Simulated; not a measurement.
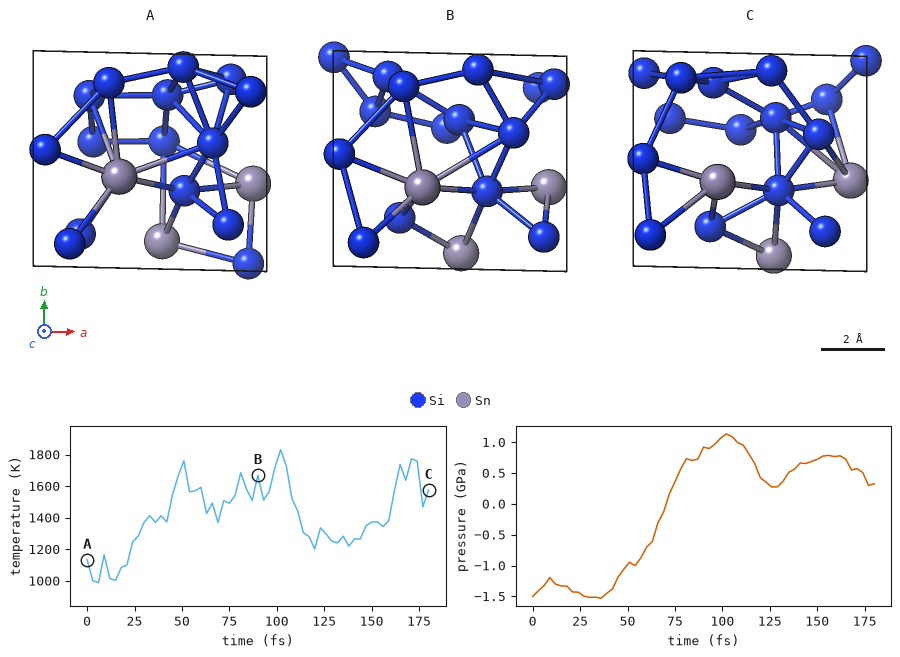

First-principles dynamics of an amorphous cell of composition Si5Sn (18 atoms in the cell), 180 fs long. It starts from the last geometry of an earlier run, with fresh velocities. Frames (A at 0 fs, B at 90 fs, C at 180 fs) and the history of the run. The picture is a ball-and-stick view of the simulation cell, seen along the c axis. Atoms that leave the cell re-enter on the other side. Bonds to atoms that aren't drawn are left out.

These are results of an electronic-structure code, DFT PBE, scalar-relativistic, plane waves, PAW, not measurements. Settings: plane-wave cutoff 420 eV; k-point mesh 1 × 1 × 1; Fermi-Dirac smearing 0.103 eV; volume 0.96 times that of the reference cell; set temperature 1200 K; time step 3 fs.

The input:
```yaml
crystal:
  lattice:
    - [7.520395, -0.085267, -0.025175]
    - [-0.085267, 6.925834, 0.049583]
    - [-0.025175, 0.049583, 7.217339]
  atoms:
    - { symbol: Si, position: [0.6427204146, 0.3622579934, 0.492467028] }
    - { symbol: Si, position: [0.2362492985, 0.7933372986, 0.4680844498] }
    - { symbol: Si, position: [0.2525313221, 0.5801062143, 0.1945541919] }
    - { symbol: Si, position: [0.5557687289, 0.5902887334, 0.1088202929] }
    - { symbol: Si, position: [0.8300797749, 0.2088356301, 0.7607923164] }
    - { symbol: Si, position: [0.1966754045, 0.1495353772, 0.4827633004] }
    - { symbol: Si, position: [0.9266185826, 0.8294219941, 0.9865483677] }
    - { symbol: Si, position: [0.9164963002, 0.0308233554, 0.2583271689] }
    - { symbol: Si, position: [0.8414979364, 0.8845496052, 0.5427158953] }
    - { symbol: Si, position: [0.0464938117, 0.5380507953, 0.9154245067] }
    - { symbol: Si, position: [0.5710403502, 0.8052067708, 0.4723991198] }
    - { symbol: Si, position: [0.1523803313, 0.1036578315, 0.9278223259] }
    - { symbol: Si, position: [0.7642604862, 0.5868242892, 0.7400425143] }
    - { symbol: Si, position: [0.320047695, 0.8557356023, 0.8536418016] }
    - { symbol: Si, position: [0.6381370728, 0.9368230666, 0.8312395085] }
    - { symbol: Sn, position: [0.9369090487, 0.4022748957, 0.2410674606] }
    - { symbol: Sn, position: [0.5475268773, 0.1252594954, 0.1651846607] }
    - { symbol: Sn, position: [0.3641065242, 0.4203673304, 0.7600270345] }
  symmetry: { detect: false }
basis:
  ecutwfc: 420
  xc_grid: 1
kpoints:
  mp_grid: { grid: [1, 1, 1], shift: [0.25, 0.25, 0.25] }
hamiltonian:
  xc: pbe
scf:
  occupations: { method: fermi_dirac, width: 0.1034 }
  lower_state_search: "off"
  convergence: { dr2_threshold: 1.0e-05 }
output:
  forces: true
  stress: true
md:
  timestep: 3.0
  n_steps: 60
  ensemble: nvt_langevin
  friction: 0.015
  temperature: 1200.0
  initial_velocities: maxwell_boltzmann
  seed: 62282
```

Launched with:
```bash
dft run input.yaml --threads 2 --pin off --max-ram 5120MiB --backend cpu --events-out ev --progress --plain --runs-dir out
```

> What happens in this trajectory?

In the second half of the run the atoms are, in the root-mean-square, this far from where they began (common drift taken out): Si 0.78 Å, Sn 0.47 Å. The run lasts only 180 fs, too short to tell vibration from diffusion. Bond changes: 5 Si–Si bonds form between 51 fs and 144 fs; 3 Si–Si bonds break between 60 fs and 129 fs. Over the second half the temperature averages 1460 K (spread ±191 K). The potential energy still changes at the end, so equilibrium isn't shown. The potential energy in the second half lies on average 37.9 meV per atom below the first frame. The mean pressure there is 0.7 GPa.

Limits of the set-up: the periodic images lie only 6.9 Å apart, so the values are limited by the cell's size.

The run took 6.8 min on 2 threads of AMD EPYC (Zen 3), with other jobs on the host, peak memory 0.49 GiB.
